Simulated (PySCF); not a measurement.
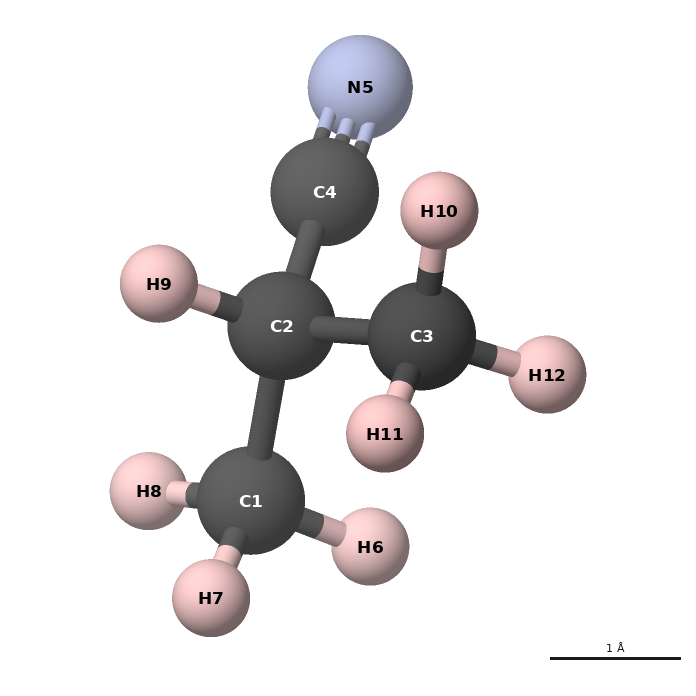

Orthographic view with a scale bar. The computed structure is the end point of a PBE0-D3(BJ)/def2-SVP optimisation. No frequency run is at hand to confirm it as a minimum.

Give an XYZ file in the frame of the picture: x to the right, y up, z towards the viewer, origin at the mean of the atomic positions.

```xyz
12
C4H7N
C   -0.57  -1.04  -0.66
C   -0.33   0.30   0.03
C    0.75   0.22   1.12
C    0.00   1.33  -0.95
N    0.27   2.14  -1.74
H    0.35  -1.40  -1.14
H   -0.88  -1.79   0.09
H   -1.36  -0.97  -1.42
H   -1.28   0.63   0.50
H    0.88   1.19   1.62
H    0.46  -0.53   1.87
H    1.71  -0.07   0.68
```

Time and hardware: the PBE0-D3(BJ)/def2-SVP geometry optimisation behind this (12 atoms in its input) took 47 s on one thread of Arm Neoverse V1, with a peak memory of 0.42 GiB. The host was shared with other jobs.
